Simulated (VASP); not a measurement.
# GdCd2 with PBEsol + U: from relaxation to properties, part 9 of 11

What structure does GdCd2 take at this level, and what are its properties? The start is a computed cell from the Materials Project.

VASP 6.6.1, plane waves and PAW; the level of theory is named at each step.

Still holding for the runs below: The magnetic order comes from the search above, where another run lay slightly lower; longer or canted patterns were not tried. The k-mesh is coarse for a metal.

So far, moment of the cell, from the last line of the log (μB): step 2 (magnetic order: ferromagnetic) 7.59; step 7 (relaxing cell and atoms (PBEsol + U)) 7.58; step 8 (second relaxation) 7.56; step 9 (density, ELF and potential (PBEsol + U)) 7.56. The relaxed cell has a = 4.920, c = 3.381 Å (conventional setting).

### 11. Density of states (PBEsol + U)

Level of this step: PBEsol, DFT+U (Gd f 5 eV), spin-polarised from a ferromagnetic start; plane waves and PAW (Gd, Cd) (VASP).

Here the states are counted by energy and projected on the atoms. The mesh is finer than in the run before.

INCAR

```
SYSTEM = GdCd2
PREC = Accurate
ENCUT = 450
EDIFF = 1E-06
NELM = 150
ISMEAR = -5
SIGMA = 0.2
LREAL = .FALSE.
ALGO = Normal
GGA = PS
NBANDS = 40
ISPIN = 2
MAGMOM = 7.035 0.004 0.004
LDAU = .TRUE.
LDAUTYPE = 2
LDAUL = 3 -1
LDAUU = 5 0
LDAUJ = 0 0
LDAUPRINT = 1
LASPH = .TRUE.
LMAXMIX = 6
AMIX = 0.2
BMIX = 1E-04
AMIX_MAG = 0.8
BMIX_MAG = 1E-04
LORBIT = 11
LWAVE = .FALSE.
LCHARG = .FALSE.
KPAR = 8
NEDOS = 2001
```

POSCAR

```
GdCd2
1.0
    4.9196871273      0.0000000000      0.0000000000
   -2.4598435637      4.2605740309      0.0000000000
    0.0000000000      0.0000000000      3.3811854857
Gd Cd
1 2
Direct
    0.0000000000      0.0000000000      0.0000000000
    0.6666666700      0.3333333300      0.5000000000
    0.3333333300      0.6666666700      0.5000000000
```

KPOINTS

```
Automatic mesh
0
Gamma
7 7 8
0 0 0
```

Potentials, in the order of the species: Gd and Cd (PBE family, release 64).

The run is started by

```
$ mpirun -np 8 vasp_std
```

Output:

```text
[... set-up lines as in an earlier step ...]
 entering main loop
       N       E                     dE             d eps       ncg     rms          rms(c)
DAV:   1     0.293447455335E+03    0.29345E+03   -0.15227E+04  9752   0.457E+03
DAV:   2     0.212391275801E+02   -0.27221E+03   -0.24338E+03  9752   0.545E+02
DAV:   3    -0.788123977632E+01   -0.29120E+02   -0.28429E+02  9504   0.113E+02
DAV:   4    -0.104331496538E+02   -0.25519E+01   -0.25356E+01 12096   0.222E+01
DAV:   5    -0.105304950449E+02   -0.97345E-01   -0.97303E-01  9392   0.484E+00    0.425E+01
DAV:   6    -0.150016092325E+02   -0.44711E+01   -0.27947E+00  9432   0.408E+01    0.304E+01
DAV:   7    -0.152512281525E+02   -0.24962E+00   -0.77241E-01 10584   0.123E+01    0.321E+01
DAV:   8    -0.152546606796E+02   -0.34325E-02   -0.38247E-02  7864   0.959E-01    0.323E+01
DAV:   9    -0.152493426792E+02    0.53180E-02   -0.33560E-02  9688   0.193E+00    0.423E+01
DAV:  10    -0.152451475556E+02    0.41951E-02   -0.68629E-02  8688   0.233E+00    0.187E+01
DAV:  11    -0.152383369493E+02    0.68106E-02   -0.57148E-02  9416   0.216E+00    0.751E+00
DAV:  12    -0.152377471124E+02    0.58984E-03   -0.47336E-03  9728   0.445E-01    0.683E+00
DAV:  13    -0.152366202854E+02    0.11268E-02   -0.20430E-03  9456   0.504E-01    0.444E+00
DAV:  14    -0.152368000794E+02   -0.17979E-03   -0.54602E-04 10768   0.296E-01    0.212E+00
DAV:  15    -0.152370501025E+02   -0.25002E-03   -0.21334E-04 10744   0.155E-01    0.151E+00
DAV:  16    -0.152371137365E+02   -0.63634E-04   -0.65452E-05 11600   0.119E-01    0.793E-01
DAV:  17    -0.152371147202E+02   -0.98376E-06   -0.19039E-05 11456   0.560E-02    0.317E-01
DAV:  18    -0.152370872561E+02    0.27464E-04   -0.69299E-06  9864   0.298E-02    0.577E-02
DAV:  19    -0.152370911039E+02   -0.38478E-05   -0.12755E-06  6488   0.937E-03    0.323E-02
DAV:  20    -0.152370989114E+02   -0.78075E-05   -0.50297E-07  4768   0.849E-03    0.309E-02
DAV:  21    -0.152371056527E+02   -0.67413E-05   -0.27596E-07  4152   0.715E-03    0.107E-02
DAV:  22    -0.152371090898E+02   -0.34371E-05   -0.21101E-07  3984   0.540E-03    0.193E-03
DAV:  23    -0.152371097779E+02   -0.68807E-06   -0.12134E-07  3688   0.371E-03
   1 F= -.15237110E+02 E0= -.15237110E+02  d E =0.000000E+00  mag=     7.7175
 -----------------------------------------------------------------------------
|                                                                             |
|           W    W    AA    RRRRR   N    N  II  N    N   GGGG   !!!           |
|           W    W   A  A   R    R  NN   N  II  NN   N  G    G  !!!           |
|           W    W  A    A  R    R  N N  N  II  N N  N  G       !!!           |
|           W WW W  AAAAAA  RRRRR   N  N N  II  N  N N  G  GGG   !            |
|           WW  WW  A    A  R   R   N   NN  II  N   NN  G    G                |
|           W    W  A    A  R    R  N    N  II  N    N   GGGG   !!!           |
|                                                                             |
|     Tetrahedron method does not include variations of the Fermi             |
|     occupations, so forces and stress will be inaccurate. We suggest        |
|     using a different smearing scheme ISMEAR = 1 or 2 for metals in         |
|     relaxations.                                                            |
|                                                                             |
 -----------------------------------------------------------------------------
```

The job ended after 52 s (8 MPI ranks of Intel Xeon Platinum 8259CL at 2.50GHz (Skylake/Cascade Lake), shared host; peak memory 2.7 GiB).

OUTCAR, selected parts (step 11):

```text
   k-points           NKPTS =     40   k-points in BZ     NKDIM =     40   number of bands    NBANDS=     40

   NELECT =      42.0000    total number of electrons

atom =   1  type =  1  l = 3

 onsite density matrix

spin component  1

  0.9896 -0.0000 -0.0000 -0.0000  0.0000  0.0000  0.0000
 -0.0000  0.9900  0.0000  0.0000 -0.0000 -0.0000  0.0000
 -0.0000  0.0000  0.9898  0.0000 -0.0000 -0.0000 -0.0000
 -0.0000  0.0000  0.0000  0.9890 -0.0000 -0.0000 -0.0000
  0.0000 -0.0000 -0.0000 -0.0000  0.9898  0.0000 -0.0000
  0.0000 -0.0000 -0.0000 -0.0000  0.0000  0.9900 -0.0000
  0.0000  0.0000 -0.0000 -0.0000 -0.0000 -0.0000  0.9903

spin component  2

  0.0012 -0.0000 -0.0000 -0.0000  0.0000  0.0000  0.0000
 -0.0000  0.0034 -0.0000  0.0000 -0.0000 -0.0000  0.0000
 -0.0000 -0.0000  0.0023 -0.0000 -0.0000 -0.0000 -0.0000
 -0.0000  0.0000 -0.0000  0.0013 -0.0000 -0.0000 -0.0000
  0.0000 -0.0000 -0.0000 -0.0000  0.0023  0.0000 -0.0000
  0.0000 -0.0000 -0.0000 -0.0000  0.0000  0.0034  0.0000
  0.0000  0.0000 -0.0000 -0.0000 -0.0000  0.0000  0.0025

 occupancies and eigenvectors

  o =  0.0012  v =  0.0000  0.0000  0.0000  0.0000  0.0000  0.0000  0.0000  1.0000  0.0000  0.0000 -0.0000 -0.0000 -0.0000 -0.0000      0.0000  0.0000  0.0000  0.0000  0.0000  0.0000  0.0000  0.0000  0.0000  0.0000  0.0000  0.0000  0.0000  0.0000
  o =  0.0013  v =  0.0000  0.0000  0.0000  0.0000  0.0000  0.0000  0.0000  0.0000 -0.0000 -0.0000  1.0000 -0.0000  0.0000 -0.0000      0.0000  0.0000  0.0000  0.0000  0.0000  0.0000  0.0000  0.0000  0.0000  0.0000  0.0000  0.0000  0.0000  0.0000
  o =  0.0023  v =  0.0000  0.0000  0.0000  0.0000  0.0000  0.0000  0.0000 -0.0000  0.0000 -0.7960 -0.0000 -0.6053 -0.0000 -0.0000      0.0000  0.0000  0.0000  0.0000  0.0000  0.0000  0.0000  0.0000  0.0000  0.0000  0.0000  0.0000  0.0000  0.0000
  o =  0.0023  v =  0.0000  0.0000  0.0000  0.0000  0.0000  0.0000  0.0000 -0.0000 -0.0000  0.6053 -0.0000 -0.7960  0.0000  0.0000      0.0000  0.0000  0.0000  0.0000  0.0000  0.0000  0.0000  0.0000  0.0000  0.0000  0.0000  0.0000  0.0000  0.0000
  o =  0.0025  v =  0.0000  0.0000  0.0000  0.0000  0.0000  0.0000  0.0000  0.0000  0.0000 -0.0000  0.0000 -0.0000 -0.0000  1.0000      0.0000  0.0000  0.0000  0.0000  0.0000  0.0000  0.0000  0.0000  0.0000  0.0000  0.0000  0.0000  0.0000  0.0000
  o =  0.0034  v =  0.0000  0.0000  0.0000  0.0000  0.0000  0.0000  0.0000  0.0000 -0.9998 -0.0000 -0.0000  0.0000 -0.0176  0.0000      0.0000  0.0000  0.0000  0.0000  0.0000  0.0000  0.0000  0.0000  0.0000  0.0000  0.0000  0.0000  0.0000  0.0000
  o =  0.0034  v =  0.0000  0.0000  0.0000  0.0000  0.0000  0.0000  0.0000 -0.0000  0.0176  0.0000  0.0000  0.0000 -0.9998  0.0000      0.0000  0.0000  0.0000  0.0000  0.0000  0.0000  0.0000  0.0000  0.0000  0.0000  0.0000  0.0000  0.0000  0.0000
  o =  0.9890  v = -0.0000 -0.0000 -0.0000  1.0000 -0.0000  0.0000 -0.0000  0.0000  0.0000  0.0000  0.0000  0.0000  0.0000  0.0000      0.0000  0.0000  0.0000  0.0000  0.0000  0.0000  0.0000  0.0000  0.0000  0.0000  0.0000  0.0000  0.0000  0.0000
  o =  0.9896  v =  1.0000  0.0000  0.0000  0.0000 -0.0000 -0.0000 -0.0000  0.0000  0.0000  0.0000  0.0000  0.0000  0.0000  0.0000      0.0000  0.0000  0.0000  0.0000  0.0000  0.0000  0.0000  0.0000  0.0000  0.0000  0.0000  0.0000  0.0000  0.0000
  o =  0.9898  v =  0.0000 -0.0000  0.7916  0.0000  0.6111  0.0000  0.0000  0.0000  0.0000  0.0000  0.0000  0.0000  0.0000  0.0000      0.0000  0.0000  0.0000  0.0000  0.0000  0.0000  0.0000  0.0000  0.0000  0.0000  0.0000  0.0000  0.0000  0.0000
  o =  0.9898  v =  0.0000 -0.0000 -0.6111 -0.0000  0.7916 -0.0000 -0.0000  0.0000  0.0000  0.0000  0.0000  0.0000  0.0000  0.0000      0.0000  0.0000  0.0000  0.0000  0.0000  0.0000  0.0000  0.0000  0.0000  0.0000  0.0000  0.0000  0.0000  0.0000
  o =  0.9900  v = -0.0000 -0.3613  0.0000 -0.0000 -0.0000 -0.9325 -0.0000  0.0000  0.0000  0.0000  0.0000  0.0000  0.0000  0.0000      0.0000  0.0000  0.0000  0.0000  0.0000  0.0000  0.0000  0.0000  0.0000  0.0000  0.0000  0.0000  0.0000  0.0000
  o =  0.9900  v =  0.0000 -0.9325  0.0000 -0.0000 -0.0000  0.3613 -0.0000  0.0000  0.0000  0.0000  0.0000  0.0000  0.0000  0.0000      0.0000  0.0000  0.0000  0.0000  0.0000  0.0000  0.0000  0.0000  0.0000  0.0000  0.0000  0.0000  0.0000  0.0000
  o =  0.9903  v = -0.0000  0.0000  0.0000 -0.0000  0.0000  0.0000 -1.0000  0.0000  0.0000  0.0000  0.0000  0.0000  0.0000  0.0000      0.0000  0.0000  0.0000  0.0000  0.0000  0.0000  0.0000  0.0000  0.0000  0.0000  0.0000  0.0000  0.0000  0.0000

 E-fermi :   3.0311

 spin component 1
 k-point     1 :       0.0000    0.0000    0.0000
  band No.  band energies     occupation
    ...
     21      -4.5607      1.00000
     22      -4.5607      1.00000
     23       1.7616      1.00000
     24       1.7616      1.00000
     25       2.1379      1.00000
     26       4.3160      0.00000
     27       6.6342      0.00000
     28       6.6342      0.00000
     29       6.8685      0.00000
     30       6.8685      0.00000
    ...

 k-point     2 :       0.1429    0.0000    0.0000
  band No.  band energies     occupation
    ...
     21      -4.5567      1.00000
     22      -4.4702      1.00000
     23       1.0311      1.00000
     24       1.8636      1.00000
     25       2.1006      1.00000
     26       5.2912      0.00000
     27       6.0068      0.00000
     28       6.3506      0.00000
     29       6.3845      0.00000
     30       6.6388      0.00000
    ...

  Total        0.0218921      0.0218921     -0.0956866     -0.0000000     -0.0000000      0.0000000
  in kB        0.4949068      0.4949068     -2.1631534     -0.0000000     -0.0000000      0.0000000
  external PRESSURE =      -0.3911133 kB  Pullay stress =       0.0000000 kB

 POSITION                                       TOTAL-FORCE (eV/Angst)
 -----------------------------------------------------------------------------------
      0.00000      0.00000      0.00000        -0.000000      0.000000      0.000000
      2.45984      1.42019      1.69059        -0.000000      0.000000      0.000000
     -0.00000      2.84038      1.69059         0.000000      0.000000      0.000000
 -----------------------------------------------------------------------------------
    total drift:                               -0.000000      0.000000      0.000000

  FREE ENERGIE OF THE ION-ELECTRON SYSTEM (eV)
  ---------------------------------------------------
  free  energy   TOTEN  =       -15.2371097779 eV

  energy  without entropy=      -15.2371097779  energy(sigma->0) =      -15.23710978

 magnetization (x)
# of ion       s       p       d       f       tot
--------------------------------------------------
    1        0.005  -0.062   0.222   6.907   7.072
    2       -0.012   0.020   0.008   0.000   0.016
    3       -0.012   0.020   0.008   0.000   0.016
--------------------------------------------------
tot         -0.018  -0.022   0.237   6.907   7.104

[... 6 parts as in an earlier step ...]

[... 15 further parts left out ...]
```

With tetrahedra the forces and stress of a metal are not exact derivatives of the energy.

This step gave:

```yaml
scf_cycles: 23
irreducible_k_points: 40
free_energy_toten: -15.24 eV
fermi_energy: 3.031 eV
pressure: -0.03911 GPa
moment_of_the_cell_from_the_last_line_of_the_log: 7.718 μB
dos_at_the_fermi_level: 2.087 states/eV/cell
```

Spin moment in the PAW sphere by atom:

| atom | spin moment in the PAW sphere (μB) |
| --- | --- |
| Gd1 | 7.07 |
| Cd2 | 0.02 |
| Cd3 | 0.02 |

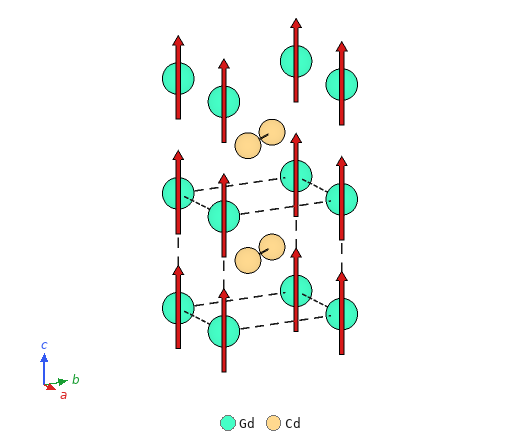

Spin moment in the PAW sphere as arrows, the longest 7.07 μB. Up and down stand for the sign. Arrows give size and sign along the axis of quantisation, drawn up and down the page. 1×1×2 cells are drawn. Some periodic images of atoms are drawn too.

The density of states has structure finer than the step of the table below, so its rows give means over 2 eV, whole bins alone (the curve runs from -12.0 to 6.71 eV). Peaks (eV: height): total down -9.0: 13.5, -8.3: 11.8, 2.6: 28.3, 2.7: 15.3; total up -9.0: 13.2, -8.3: 13.0, -7.7: 52.2; Gd f up -7.7: 50.7; Gd f down 2.6: 26.4; Cd p down -0.8: 0.300, 0.9: 0.135, 4.8: 0.131, 6.1: 0.126.

States under -12.0 eV and over 6.7 eV are left out. Density of states against energy, zero at the Fermi level; means over each step; values in states/eV/cell:

```
energy (eV)  total down  total up  Gd f up  Gd f down  Cd p down  Cd d up  Cd d down
        -10       0.769     0.900  0.00405     1.2e-4    0.00107    0.814      0.701
         -8        4.24      7.62     3.44     5.5e-4    0.00682     3.85       3.96
         -6       0.225     0.263   4.1e-4          0    0.00676   0.0124    0.00901
         -4       0.453     0.450   8.2e-4     3.3e-4     0.0249   0.0226     0.0229
         -2       0.424     0.647  0.00159    0.00230     0.0589   0.0198     0.0126
          0       0.966     0.900  0.00204     0.0156      0.147   0.0346     0.0327
          2        4.13      1.05  0.00257       3.19     0.0643   0.0449     0.0460
          4        1.25      1.07  0.00634      0.165     0.0586   0.0407     0.0449
```

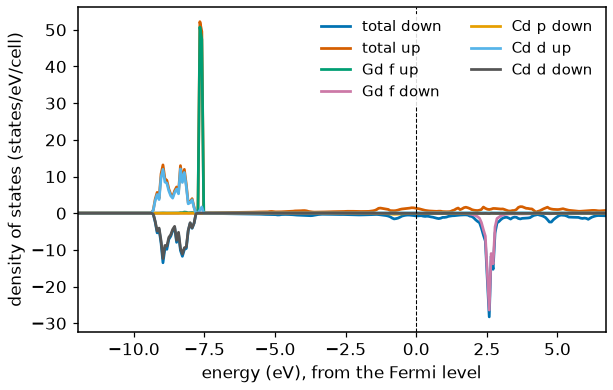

Density of states against energy. Down spins are drawn negative.

The finer mesh and the other smearing move the Fermi level by -0.00 eV from the 5×5×6 run, a small shift, which tests the Fermi level alone.

[end of part 9 of 11]

[Lines on the potential files, build, host, timing and source positions are cut from VASP's logs without a mark.]

[Logs are printed without paths, hosts, clocks, repeated set-up lines and the standing remarks that a program may print on its own settings, such as how far it seeks lower states.]

[Hosts, paths, dates, database ids (printed as entryN), source tags and the programs' standing remarks are cut or masked in the printed files.]

[A measured line is paired with the nearest computed mode of its activity, which favours agreement.]

[In band tables of VASP the shares of atoms and orbitals are scaled to a sum of 1 inside the atoms' spheres.]
